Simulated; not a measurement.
# Molecular dynamics, with input and output: BH$_{2}$F (part 1 of 6)

- system: BH$_{2}$F
- method: RKS PBE0-D4/def2-SVPD

It belongs to a series of runs on one base structure; here: dynamics from the last frame of an earlier run. Figures and captions count atoms from 1; the log counts them from 0 in places.

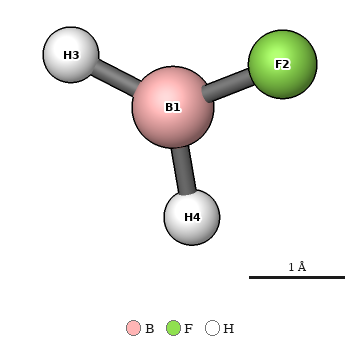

Fig. 1: The starting structure (ball-and-stick view, seen at a tilt; atoms are numbered from 1 in the order of the input). Bond lengths as drawn: B–F 1.39 Å and B–H 1.21 to 1.24 Å.

**The input**
```yaml
crystal:
  periodic: [false, false, false]
  atoms:
    - { symbol: B, position_ang: [-0.261976, 0.350967, 0.127708] }
    - { symbol: F, position_ang: [0.159317, -0.218441, 1.322042] }
    - { symbol: H, position_ang: [0.379804, 1.071462, -0.599292] }
    - { symbol: H, position_ang: [-1.473578, 0.141004, 0.008507] }
basis:
  gaussian: { orbitals: def2-SVPD }
hamiltonian:
  xc: pbe0
  dispersion: d4
md:
  timestep: 0.5
  n_steps: 250
  ensemble: nvt_nose_hoover
  temperature: 500.0
  initial_velocities: maxwell_boltzmann
  seed: 516945
  nose_hoover: { tau: 50.0, chain_length: 5 }
  temperature_schedule:
    - { n_steps: 62, end_temperature: 500.0 }
    - { n_steps: 188, end_temperature: 10.0 }
```

Run on 1 thread of AMD EPYC (Zen 5), 32 GiB of memory available, shared host.

Launched with:
```bash
dft run input.yaml --threads 1 --pin off --max-ram 2048MiB --backend cpu --events-out ev --progress --plain --runs-dir out
```

**Output**
```
Engine: dft, x86_64-unknown-linux-gnu
Functional definition: PBE0
  parameter a = 0.25
  parameter kappa = 0.804
  parameter beta = 0.06672455060314922
  exchange = (1 - a)*pbe_x(kappa = kappa, mu = beta*pi^2/3) + a*exact_x
  correlation = pbe_c(beta = beta)
472 factors; their error is unknown
mean field evaluation 1: about -3419.1780 eV, gradient 2.4e1 eV
mean field evaluation 2: about -3417.8734 eV, gradient 3.9e1 eV
mean field evaluation 4: about -3420.1174 eV, gradient 4.6e-1 eV
mean field evaluation 8: about -3420.1356 eV, gradient 1.9e-3 eV
mean field -3420.13556827 eV, -125.6876638827 hartree, gradient 4.5e-5 eV, S^2 0.000000; 0 other end points of the search recorded, 0 dependent functions left out
the calculation of the forces begins
reference -3420.13559325 eV, -125.6876648007 hartree; 8, 8 occupied and 51, 51 virtual orbitals, 472 factors
md step     0: t =     0.00 fs  T =   500.0 K (target 500.0 K)  F+E_penalty+E_count = -3420.15282763 eV  E_kin = 0.129260 eV  conserved = -3420.02356763 eV  (21 SCF iters)
these checks for a lower state are left out or cut short: starts, cluster_reference, orbital_swaps, neighbouring_geometries, increment
472 factors; their error is unknown
mean field evaluation 16: about -3420.1190 eV, gradient 1.6e-5 eV
mean field -3420.11898887 eV, -125.6870546010 hartree, gradient 2.0e-5 eV, S^2 0.000000; 0 other end points of the search recorded, 0 dependent functions left out
the calculation of the forces begins
reference -3420.11901377 eV, -125.6870555161 hartree; 8, 8 occupied and 51, 51 virtual orbitals, 472 factors
md step     1: t =     0.50 fs  T =   436.4 K (target 500.0 K)  F+E_penalty+E_count = -3420.13625880 eV  E_kin = 0.112825 eV  conserved = -3420.02343396 eV  (25 SCF iters)
[... from here on the SCF iterations and repeated set-up lines of each step are left out, up to the last step ...]
md step     2: t =     1.00 fs  T =   377.5 K (target 500.0 K)  F+E_penalty+E_count = -3420.12088988 eV  E_kin = 0.097594 eV  conserved = -3420.02329931 eV  (24 SCF iters)
md step     3: t =     1.50 fs  T =   331.4 K (target 500.0 K)  F+E_penalty+E_count = -3420.10884753 eV  E_kin = 0.085671 eV  conserved = -3420.02318629 eV  (25 SCF iters)
md step     4: t =     2.00 fs  T =   304.9 K (target 500.0 K)  F+E_penalty+E_count = -3420.10191687 eV  E_kin = 0.078826 eV  conserved = -3420.02311331 eV  (25 SCF iters)
md step     5: t =     2.50 fs  T =   302.5 K (target 500.0 K)  F+E_penalty+E_count = -3420.10124788 eV  E_kin = 0.078194 eV  conserved = -3420.02309286 eV  (26 SCF iters)
md step     6: t =     3.00 fs  T =   325.3 K (target 500.0 K)  F+E_penalty+E_count = -3420.10715891 eV  E_kin = 0.084093 eV  conserved = -3420.02312970 eV  (26 SCF iters)
md step     7: t =     3.50 fs  T =   371.1 K (target 500.0 K)  F+E_penalty+E_count = -3420.11906602 eV  E_kin = 0.095943 eV  conserved = -3420.02321957 eV  (25 SCF iters)
md step     8: t =     4.00 fs  T =   434.6 K (target 500.0 K)  F+E_penalty+E_count = -3420.13555834 eV  E_kin = 0.112350 eV  conserved = -3420.02334858 eV  (25 SCF iters)
md step     9: t =     4.50 fs  T =   508.0 K (target 500.0 K)  F+E_penalty+E_count = -3420.15462711 eV  E_kin = 0.131327 eV  conserved = -3420.02349401 eV  (25 SCF iters)
md step    10: t =     5.00 fs  T =   582.8 K (target 500.0 K)  F+E_penalty+E_count = -3420.17403329 eV  E_kin = 0.150663 eV  conserved = -3420.02362640 eV  (25 SCF iters)
md step    11: t =     5.50 fs  T =   651.3 K (target 500.0 K)  F+E_penalty+E_count = -3420.19177114 eV  E_kin = 0.168378 eV  conserved = -3420.02371512 eV  (25 SCF iters)
md step    12: t =     6.00 fs  T =   708.6 K (target 500.0 K)  F+E_penalty+E_count = -3420.20654203 eV  E_kin = 0.183189 eV  conserved = -3420.02373625 eV  (24 SCF iters)
md step    13: t =     6.50 fs  T =   753.7 K (target 500.0 K)  F+E_penalty+E_count = -3420.21810932 eV  E_kin = 0.194859 eV  conserved = -3420.02368342 eV  (25 SCF iters)
md step    14: t =     7.00 fs  T =   790.1 K (target 500.0 K)  F+E_penalty+E_count = -3420.22737204 eV  E_kin = 0.204261 eV  conserved = -3420.02357660 eV  (25 SCF iters)
md step    15: t =     7.50 fs  T =   824.1 K (target 500.0 K)  F+E_penalty+E_count = -3420.23603074 eV  E_kin = 0.213044 eV  conserved = -3420.02346330 eV  (25 SCF iters)
md step    16: t =     8.00 fs  T =   862.2 K (target 500.0 K)  F+E_penalty+E_count = -3420.24585065 eV  E_kin = 0.222906 eV  conserved = -3420.02340394 eV  (22 SCF iters)
md step    17: t =     8.50 fs  T =   907.9 K (target 500.0 K)  F+E_penalty+E_count = -3420.25775019 eV  E_kin = 0.234712 eV  conserved = -3420.02344497 eV  (25 SCF iters)
md step    18: t =     9.00 fs  T =   958.7 K (target 500.0 K)  F+E_penalty+E_count = -3420.27111606 eV  E_kin = 0.247836 eV  conserved = -3420.02359317 eV  (25 SCF iters)
md step    19: t =     9.50 fs  T =  1006.0 K (target 500.0 K)  F+E_penalty+E_count = -3420.28371783 eV  E_kin = 0.260076 eV  conserved = -3420.02380847 eV  (25 SCF iters, 3 dispersion substeps)
md step    20: t =    10.00 fs  T =  1037.7 K (target 500.0 K)  F+E_penalty+E_count = -3420.29232019 eV  E_kin = 0.268261 eV  conserved = -3420.02402128 eV  (25 SCF iters, 3 dispersion substeps)
md step    21: t =    10.50 fs  T =  1041.6 K (target 500.0 K)  F+E_penalty+E_count = -3420.29373520 eV  E_kin = 0.269267 eV  conserved = -3420.02416321 eV  (25 SCF iters, 3 dispersion substeps)
md step    22: t =    11.00 fs  T =  1009.8 K (target 500.0 K)  F+E_penalty+E_count = -3420.28586259 eV  E_kin = 0.261045 eV  conserved = -3420.02419227 eV  (25 SCF iters, 3 dispersion substeps)
md step    23: t =    11.50 fs  T =   940.9 K (target 500.0 K)  F+E_penalty+E_count = -3420.26833786 eV  E_kin = 0.243254 eV  conserved = -3420.02410232 eV  (25 SCF iters, 3 dispersion substeps)
md step    24: t =    12.00 fs  T =   840.9 K (target 500.0 K)  F+E_penalty+E_count = -3420.24264116 eV  E_kin = 0.217377 eV  conserved = -3420.02391641 eV  (25 SCF iters, 3 dispersion substeps)
md step    25: t =    12.50 fs  T =   720.9 K (target 500.0 K)  F+E_penalty+E_count = -3420.21174794 eV  E_kin = 0.186376 eV  conserved = -3420.02367481 eV  (25 SCF iters, 3 dispersion substeps)
md step    26: t =    13.00 fs  T =   596.0 K (target 500.0 K)  F+E_penalty+E_count = -3420.17950578 eV  E_kin = 0.154076 eV  conserved = -3420.02342272 eV  (25 SCF iters, 3 dispersion substeps)
md step    27: t =    13.50 fs  T =   481.4 K (target 500.0 K)  F+E_penalty+E_count = -3420.14992570 eV  E_kin = 0.124457 eV  conserved = -3420.02320134 eV  (26 SCF iters, 3 dispersion substeps)
md step    28: t =    14.00 fs  T =   390.7 K (target 500.0 K)  F+E_penalty+E_count = -3420.12652742 eV  E_kin = 0.101007 eV  conserved = -3420.02304301 eV  (26 SCF iters, 3 dispersion substeps)
md step    29: t =    14.50 fs  T =   333.5 K (target 500.0 K)  F+E_penalty+E_count = -3420.11182381 eV  E_kin = 0.086206 eV  conserved = -3420.02296849 eV  (25 SCF iters, 3 dispersion substeps)
md step    30: t =    15.00 fs  T =   314.1 K (target 500.0 K)  F+E_penalty+E_count = -3420.10699067 eV  E_kin = 0.081207 eV  conserved = -3420.02298590 eV  (26 SCF iters, 3 dispersion substeps)
md step    31: t =    15.50 fs  T =   331.5 K (target 500.0 K)  F+E_penalty+E_count = -3420.11173994 eV  E_kin = 0.085710 eV  conserved = -3420.02309086 eV  (26 SCF iters, 3 dispersion substeps)
md step    32: t =    16.00 fs  T =   379.2 K (target 500.0 K)  F+E_penalty+E_count = -3420.12439486 eV  E_kin = 0.098037 eV  conserved = -3420.02326740 eV  (25 SCF iters, 3 dispersion substeps)
md step    33: t =    16.50 fs  T =   446.4 K (target 500.0 K)  F+E_penalty+E_count = -3420.14215423 eV  E_kin = 0.115404 eV  conserved = -3420.02348902 eV  (25 SCF iters, 3 dispersion substeps)
md step    34: t =    17.00 fs  T =   519.7 K (target 500.0 K)  F+E_penalty+E_count = -3420.16152741 eV  E_kin = 0.134348 eV  conserved = -3420.02371997 eV  (22 SCF iters, 3 dispersion substeps)
md step    35: t =    17.50 fs  T =   585.3 K (target 500.0 K)  F+E_penalty+E_count = -3420.17891746 eV  E_kin = 0.151313 eV  conserved = -3420.02391688 eV  (26 SCF iters, 3 dispersion substeps)
md step    36: t =    18.00 fs  T =   631.8 K (target 500.0 K)  F+E_penalty+E_count = -3420.19131375 eV  E_kin = 0.163335 eV  conserved = -3420.02403395 eV  (26 SCF iters, 3 dispersion substeps)
md step    37: t =    18.50 fs  T =   652.7 K (target 500.0 K)  F+E_penalty+E_count = -3420.19700563 eV  E_kin = 0.168746 eV  conserved = -3420.02403320 eV  (26 SCF iters, 3 dispersion substeps)
md step    38: t =    19.00 fs  T =   648.8 K (target 500.0 K)  F+E_penalty+E_count = -3420.19614764 eV  E_kin = 0.167724 eV  conserved = -3420.02390092 eV  (25 SCF iters, 3 dispersion substeps)
md step    39: t =    19.50 fs  T =   628.3 K (target 500.0 K)  F+E_penalty+E_count = -3420.19092432 eV  E_kin = 0.162435 eV  conserved = -3420.02366489 eV  (24 SCF iters, 3 dispersion substeps)
md step    40: t =    20.00 fs  T =   605.5 K (target 500.0 K)  F+E_penalty+E_count = -3420.18507003 eV  E_kin = 0.156546 eV  conserved = -3420.02339954 eV  (25 SCF iters, 3 dispersion substeps)
md step    41: t =    20.50 fs  T =   595.9 K (target 500.0 K)  F+E_penalty+E_count = -3420.18269492 eV  E_kin = 0.154063 eV  conserved = -3420.02320605 eV  (24 SCF iters, 3 dispersion substeps)
md step    42: t =    21.00 fs  T =   610.5 K (target 500.0 K)  F+E_penalty+E_count = -3420.18674183 eV  E_kin = 0.157839 eV  conserved = -3420.02316814 eV  (25 SCF iters, 3 dispersion substeps)
md step    43: t =    21.50 fs  T =   651.2 K (target 500.0 K)  F+E_penalty+E_count = -3420.19773491 eV  E_kin = 0.168360 eV  conserved = -3420.02330776 eV  (25 SCF iters, 3 dispersion substeps)
md step    44: t =    22.00 fs  T =   709.6 K (target 500.0 K)  F+E_penalty+E_count = -3420.21346548 eV  E_kin = 0.183455 eV  conserved = -3420.02357188 eV  (24 SCF iters, 3 dispersion substeps)
md step    45: t =    22.50 fs  T =   770.1 K (target 500.0 K)  F+E_penalty+E_count = -3420.22979923 eV  E_kin = 0.199077 eV  conserved = -3420.02386161 eV  (25 SCF iters, 3 dispersion substeps)
md step    46: t =    23.00 fs  T =   815.3 K (target 500.0 K)  F+E_penalty+E_count = -3420.24218270 eV  E_kin = 0.210766 eV  conserved = -3420.02408020 eV  (25 SCF iters, 3 dispersion substeps)
md step    47: t =    23.50 fs  T =   832.0 K (target 500.0 K)  F+E_penalty+E_count = -3420.24713125 eV  E_kin = 0.215101 eV  conserved = -3420.02417057 eV  (25 SCF iters, 3 dispersion substeps)
md step    48: t =    24.00 fs  T =   814.6 K (target 500.0 K)  F+E_penalty+E_count = -3420.24313472 eV  E_kin = 0.210597 eV  conserved = -3420.02412478 eV  (25 SCF iters, 3 dispersion substeps)
md step    49: t =    24.50 fs  T =   765.4 K (target 500.0 K)  F+E_penalty+E_count = -3420.23081740 eV  E_kin = 0.197874 eV  conserved = -3420.02397179 eV  (25 SCF iters, 3 dispersion substeps)
md step    50: t =    25.00 fs  T =   693.4 K (target 500.0 K)  F+E_penalty+E_count = -3420.21251635 eV  E_kin = 0.179248 eV  conserved = -3420.02375789 eV  (25 SCF iters, 3 dispersion substeps)
md step    51: t =    25.50 fs  T =   611.3 K (target 500.0 K)  F+E_penalty+E_count = -3420.19156716 eV  E_kin = 0.158028 eV  conserved = -3420.02353119 eV  (25 SCF iters, 3 dispersion substeps)
md step    52: t =    26.00 fs  T =   532.9 K (target 500.0 K)  F+E_penalty+E_count = -3420.17154474 eV  E_kin = 0.137760 eV  conserved = -3420.02333178 eV  (22 SCF iters, 3 dispersion substeps)
md step    53: t =    26.50 fs  T =   470.3 K (target 500.0 K)  F+E_penalty+E_count = -3420.15561581 eV  E_kin = 0.121581 eV  conserved = -3420.02318805 eV  (23 SCF iters, 3 dispersion substeps)
md step    54: t =    27.00 fs  T =   432.3 K (target 500.0 K)  F+E_penalty+E_count = -3420.14607451 eV  E_kin = 0.111756 eV  conserved = -3420.02311580 eV  (23 SCF iters, 3 dispersion substeps)
md step    55: t =    27.50 fs  T =   423.3 K (target 500.0 K)  F+E_penalty+E_count = -3420.14407913 eV  E_kin = 0.109421 eV  conserved = -3420.02311991 eV  (23 SCF iters, 3 dispersion substeps)
md step    56: t =    28.00 fs  T =   442.9 K (target 500.0 K)  F+E_penalty+E_count = -3420.14957074 eV  E_kin = 0.114497 eV  conserved = -3420.02319615 eV  (23 SCF iters, 3 dispersion substeps)
md step    57: t =    28.50 fs  T =   486.5 K (target 500.0 K)  F+E_penalty+E_count = -3420.16134079 eV  E_kin = 0.125766 eV  conserved = -3420.02333373 eV  (22 SCF iters, 3 dispersion substeps)
md step    58: t =    29.00 fs  T =   545.6 K (target 500.0 K)  F+E_penalty+E_count = -3420.17721311 eV  E_kin = 0.141051 eV  conserved = -3420.02351618 eV  (23 SCF iters, 3 dispersion substeps)
md step    59: t =    29.50 fs  T =   609.2 K (target 500.0 K)  F+E_penalty+E_count = -3420.19432542 eV  E_kin = 0.157499 eV  conserved = -3420.02372050 eV  (23 SCF iters, 3 dispersion substeps)
md step    60: t =    30.00 fs  T =   665.3 K (target 500.0 K)  F+E_penalty+E_count = -3420.20951959 eV  E_kin = 0.171982 eV  conserved = -3420.02391543 eV  (23 SCF iters, 3 dispersion substeps)
md step    61: t =    30.50 fs  T =   702.5 K (target 500.0 K)  F+E_penalty+E_count = -3420.21985996 eV  E_kin = 0.181607 eV  conserved = -3420.02406072 eV  (24 SCF iters, 3 dispersion substeps)
md step    62: t =    31.00 fs  T =   713.1 K (target 500.0 K)  F+E_penalty+E_count = -3420.22327305 eV  E_kin = 0.184359 eV  conserved = -3420.02411273 eV  (25 SCF iters, 3 dispersion substeps)
md step    63: t =    31.50 fs  T =   695.3 K (target 498.7 K)  F+E_penalty+E_count = -3420.21921402 eV  E_kin = 0.179750 eV  conserved = -3420.02403772 eV  (25 SCF iters, 3 dispersion substeps)
md step    64: t =    32.00 fs  T =   654.7 K (target 496.1 K)  F+E_penalty+E_count = -3420.20914146 eV  E_kin = 0.169265 eV  conserved = -3420.02383388 eV  (25 SCF iters, 3 dispersion substeps)
md step    65: t =    32.50 fs  T =   604.6 K (target 493.5 K)  F+E_penalty+E_count = -3420.19647975 eV  E_kin = 0.156298 eV  conserved = -3420.02354975 eV  (25 SCF iters)
md step    66: t =    33.00 fs  T =   562.2 K (target 490.9 K)  F+E_penalty+E_count = -3420.18581470 eV  E_kin = 0.145344 eV  conserved = -3420.02328203 eV  (25 SCF iters)
md step    67: t =    33.50 fs  T =   543.6 K (target 488.3 K)  F+E_penalty+E_count = -3420.18138692 eV  E_kin = 0.140520 eV  conserved = -3420.02314131 eV  (25 SCF iters)
md step    68: t =    34.00 fs  T =   556.9 K (target 485.7 K)  F+E_penalty+E_count = -3420.18541998 eV  E_kin = 0.143958 eV  conserved = -3420.02319563 eV  (25 SCF iters)
md step    69: t =    34.50 fs  T =   598.9 K (target 483.1 K)  F+E_penalty+E_count = -3420.19710697 eV  E_kin = 0.154832 eV  conserved = -3420.02343118 eV  (25 SCF iters)
md step    70: t =    35.00 fs  T =   656.0 K (target 480.5 K)  F+E_penalty+E_count = -3420.21283329 eV  E_kin = 0.169591 eV  conserved = -3420.02375797 eV  (25 SCF iters)
md step    71: t =    35.50 fs  T =   709.0 K (target 477.8 K)  F+E_penalty+E_count = -3420.22754133 eV  E_kin = 0.183284 eV  conserved = -3420.02405823 eV  (22 SCF iters)
md step    72: t =    36.00 fs  T =   740.0 K (target 475.2 K)  F+E_penalty+E_count = -3420.23653039 eV  E_kin = 0.191309 eV  conserved = -3420.02424078 eV  (25 SCF iters)
md step    73: t =    36.50 fs  T =   738.1 K (target 472.6 K)  F+E_penalty+E_count = -3420.23688089 eV  E_kin = 0.190805 eV  conserved = -3420.02426944 eV  (25 SCF iters)
md step    74: t =    37.00 fs  T =   701.1 K (target 470.0 K)  F+E_penalty+E_count = -3420.22805602 eV  E_kin = 0.181259 eV  conserved = -3420.02415978 eV  (25 SCF iters)
md step    75: t =    37.50 fs  T =   635.6 K (target 467.4 K)  F+E_penalty+E_count = -3420.21170258 eV  E_kin = 0.164312 eV  conserved = -3420.02395833 eV  (25 SCF iters)
md step    76: t =    38.00 fs  T =   553.4 K (target 464.8 K)  F+E_penalty+E_count = -3420.19095085 eV  E_kin = 0.143074 eV  conserved = -3420.02371997 eV  (24 SCF iters)
md step    77: t =    38.50 fs  T =   469.1 K (target 462.2 K)  F+E_penalty+E_count = -3420.16955720 eV  E_kin = 0.121275 eV  conserved = -3420.02349268 eV  (25 SCF iters)
md step    78: t =    39.00 fs  T =   396.5 K (target 459.6 K)  F+E_penalty+E_count = -3420.15113812 eV  E_kin = 0.102497 eV  conserved = -3420.02330980 eV  (25 SCF iters)
md step    79: t =    39.50 fs  T =   346.7 K (target 457.0 K)  F+E_penalty+E_count = -3420.13862286 eV  E_kin = 0.089636 eV  conserved = -3420.02318977 eV  (25 SCF iters)
md step    80: t =    40.00 fs  T =   327.2 K (target 454.4 K)  F+E_penalty+E_count = -3420.13394314 eV  E_kin = 0.084584 eV  conserved = -3420.02313906 eV  (24 SCF iters)
md step    81: t =    40.50 fs  T =   340.9 K (target 451.8 K)  F+E_penalty+E_count = -3420.13791515 eV  E_kin = 0.088120 eV  conserved = -3420.02315728 eV  (25 SCF iters)
md step    82: t =    41.00 fs  T =   386.5 K (target 449.2 K)  F+E_penalty+E_count = -3420.15024289 eV  E_kin = 0.099909 eV  conserved = -3420.02324052 eV  (25 SCF iters)
md step    83: t =    41.50 fs  T =   458.7 K (target 446.6 K)  F+E_penalty+E_count = -3420.16958931 eV  E_kin = 0.118583 eV  conserved = -3420.02338230 eV  (24 SCF iters)
md step    84: t =    42.00 fs  T =   548.8 K (target 444.0 K)  F+E_penalty+E_count = -3420.19370100 eV  E_kin = 0.141866 eV  conserved = -3420.02357115 eV  (24 SCF iters)
md step    85: t =    42.50 fs  T =   645.2 K (target 441.4 K)  F+E_penalty+E_count = -3420.21961613 eV  E_kin = 0.166792 eV  conserved = -3420.02378709 eV  (24 SCF iters)
md step    86: t =    43.00 fs  T =   735.2 K (target 438.8 K)  F+E_penalty+E_count = -3420.24400669 eV  E_kin = 0.190053 eV  conserved = -3420.02399818 eV  (24 SCF iters)
md step    87: t =    43.50 fs  T =   806.6 K (target 436.1 K)  F+E_penalty+E_count = -3420.26369329 eV  E_kin = 0.208512 eV  conserved = -3420.02416185 eV  (24 SCF iters)
md step    88: t =    44.00 fs  T =   850.5 K (target 433.5 K)  F+E_penalty+E_count = -3420.27630563 eV  E_kin = 0.219862 eV  conserved = -3420.02423315 eV  (24 SCF iters)
md step    89: t =    44.50 fs  T =   863.7 K (target 430.9 K)  F+E_penalty+E_count = -3420.28095288 eV  E_kin = 0.223275 eV  conserved = -3420.02418132 eV  (22 SCF iters)
md step    90: t =    45.00 fs  T =   850.2 K (target 428.3 K)  F+E_penalty+E_count = -3420.27864693 eV  E_kin = 0.219795 eV  conserved = -3420.02401091 eV  (25 SCF iters)
md step    91: t =    45.50 fs  T =   820.8 K (target 425.7 K)  F+E_penalty+E_count = -3420.27217159 eV  E_kin = 0.212188 eV  conserved = -3420.02377512 eV  (25 SCF iters)
md step    92: t =    46.00 fs  T =   789.4 K (target 423.1 K)  F+E_penalty+E_count = -3420.26522554 eV  E_kin = 0.204082 eV  conserved = -3420.02356543 eV  (25 SCF iters)
md step    93: t =    46.50 fs  T =   768.2 K (target 420.5 K)  F+E_penalty+E_count = -3420.26102136 eV  E_kin = 0.198595 eV  conserved = -3420.02347301 eV  (25 SCF iters)
md step    94: t =    47.00 fs  T =   762.2 K (target 417.9 K)  F+E_penalty+E_count = -3420.26092477 eV  E_kin = 0.197032 eV  conserved = -3420.02354025 eV  (25 SCF iters)
md step    95: t =    47.50 fs  T =   767.1 K (target 415.3 K)  F+E_penalty+E_count = -3420.26384200 eV  E_kin = 0.198308 eV  conserved = -3420.02373574 eV  (25 SCF iters)
md step    96: t =    48.00 fs  T =   771.4 K (target 412.7 K)  F+E_penalty+E_count = -3420.26671060 eV  E_kin = 0.199435 eV  conserved = -3420.02397203 eV  (25 SCF iters)
md step    97: t =    48.50 fs  T =   761.3 K (target 410.1 K)  F+E_penalty+E_count = -3420.26582940 eV  E_kin = 0.196822 eV  conserved = -3420.02415235 eV  (25 SCF iters)
md step    98: t =    49.00 fs  T =   726.1 K (target 407.5 K)  F+E_penalty+E_count = -3420.25833868 eV  E_kin = 0.187715 eV  conserved = -3420.02421364 eV  (24 SCF iters)
md step    99: t =    49.50 fs  T =   662.1 K (target 404.9 K)  F+E_penalty+E_count = -3420.24320368 eV  E_kin = 0.171155 eV  conserved = -3420.02414416 eV  (25 SCF iters)
md step   100: t =    50.00 fs  T =   573.2 K (target 402.3 K)  F+E_penalty+E_count = -3420.22142533 eV  E_kin = 0.148180 eV  conserved = -3420.02397421 eV  (25 SCF iters)
md step   101: t =    50.50 fs  T =   469.5 K (target 399.7 K)  F+E_penalty+E_count = -3420.19559214 eV  E_kin = 0.121388 eV  conserved = -3420.02375573 eV  (25 SCF iters)
md step   102: t =    51.00 fs  T =   364.1 K (target 397.0 K)  F+E_penalty+E_count = -3420.16908276 eV  E_kin = 0.094136 eV  conserved = -3420.02354143 eV  (24 SCF iters)
md step   103: t =    51.50 fs  T =   269.7 K (target 394.4 K)  F+E_penalty+E_count = -3420.14523923 eV  E_kin = 0.069729 eV  conserved = -3420.02337133 eV  (24 SCF iters)
md step   104: t =    52.00 fs  T =   196.4 K (target 391.8 K)  F+E_penalty+E_count = -3420.12673152 eV  E_kin = 0.050783 eV  conserved = -3420.02326641 eV  (25 SCF iters)
md step   105: t =    52.50 fs  T =   150.5 K (target 389.2 K)  F+E_penalty+E_count = -3420.11521167 eV  E_kin = 0.038895 eV  conserved = -3420.02323034 eV  (26 SCF iters)
```

Cost: the PBE0-D4/def2-SVPD dynamics run behind this (4 atoms in its input) took 74 s of wall time on one thread of AMD EPYC 9R45 (Zen 5). The machine was shared, and the program was a development build.
